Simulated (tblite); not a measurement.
GeCl₃F: geometry relaxation

- system: GeCl₃F, SMILES [F][Ge]([Cl])([Cl])[Cl]
- method: GFN2-xTB, R-SCC (tblite 0.8.0)

The geometry comes from this level: GFN2-xTB.

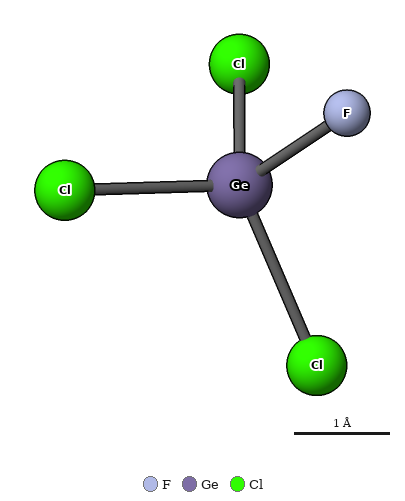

**Figure 1.** The input geometry (ball-and-stick view, seen at a tilt). Sticks mark near contacts.

## The input (run.py)
```python
"""GFN2-xTB geometry optimisation with ASE"""
import json
import numpy as np
from ase import Atoms
from ase.units import Bohr
from tblite.ase import TBLite
from ase.units import Debye
from ase.optimize import LBFGS

molecule = Atoms(["F", "Ge", "Cl", "Cl", "Cl"], positions=Bohr * np.array([
    [-1.832052, 0.404477, 2.712456],
    [0.033580, -0.005499, -0.051684],
    [2.762250, -2.709697, 0.960907],
    [-2.514810, -1.279288, -2.821645],
    [1.551031, 3.590007, -0.800034],
]))
start = molecule.get_positions()

molecule.calc = TBLite(method="GFN2-xTB", charge=0, verbosity=0)
opt = LBFGS(molecule, trajectory="opt.traj", logfile="-")
done = opt.run(fmax=0.02, steps=300)
print("converged:", done, "after", opt.nsteps, "steps")
print(f"Potential energy: {molecule.get_potential_energy():.6f} eV")
print(f"Dipole: {np.linalg.norm(molecule.get_dipole_moment()) / Debye:.4f} D")
print("Charges:", np.round(molecule.get_charges(), 4))
print("Final positions (angstrom):")
for a in molecule:
    print(f"{a.symbol:<2} {a.x:12.6f} {a.y:12.6f} {a.z:12.6f}")
print(f"largest displacement {np.linalg.norm(molecule.positions - start, axis=1).max():.4f} angstrom")
json.dump(dict(energy=molecule.get_potential_energy(), forces=molecule.get_forces().tolist(), dipole=molecule.get_dipole_moment().tolist(), charges=molecule.get_charges().tolist(),
               symbols=molecule.get_chemical_symbols(), start=start.tolist(), final=molecule.positions.tolist(), success=bool(done)), open("results.json", "w"))
```

Launched with:
```bash
python run.py
```

## What the program printed
```
Step     Time          Energy          fmax
LBFGS:    0 19:37:04     -557.703079        0.007586
converged: True after 0 steps
Potential energy: -557.703079 eV
Dipole: 1.6982 D
Charges: [-0.2607  0.3945 -0.0448 -0.0446 -0.0444]
Final positions (angstrom):
F     -0.969480     0.214040     1.435370
Ge     0.017770    -0.002910    -0.027350
Cl     1.461720    -1.433910     0.508490
Cl    -1.330780    -0.676970    -1.493150
Cl     0.820770     1.899750    -0.423360
largest displacement 0.0000 angstrom
```

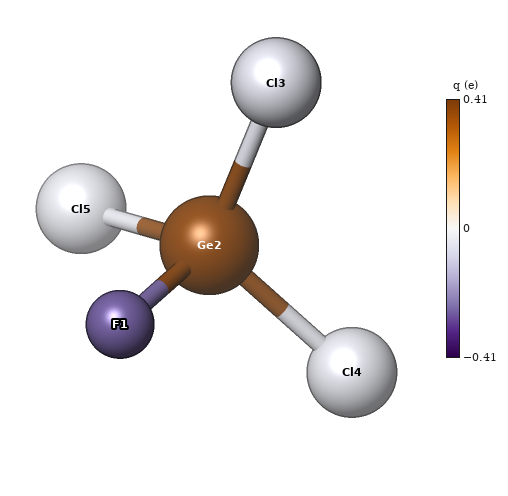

**Figure 2.** Mulliken charges, as the colour of each atom (ball-and-stick view, seen at a tilt; atoms are numbered from 1 in the order of the input). By element: F −0.26, Ge +0.39 and Cl −0.04 e.

## Results in brief

- outcome: converged
- total energy: −20.495210 hartree
- largest force: 0.008 eV/Å
- dipole moment: 1.70 D
- hardware: 1 thread of Intel Xeon @ 2.50GHz (Skylake/Cascade Lake), 189 GiB of memory available, shared host
- wall time: 4.5 s
- peak memory: 0.11 GiB

Settings chosen away from the usual ones: optimiser.
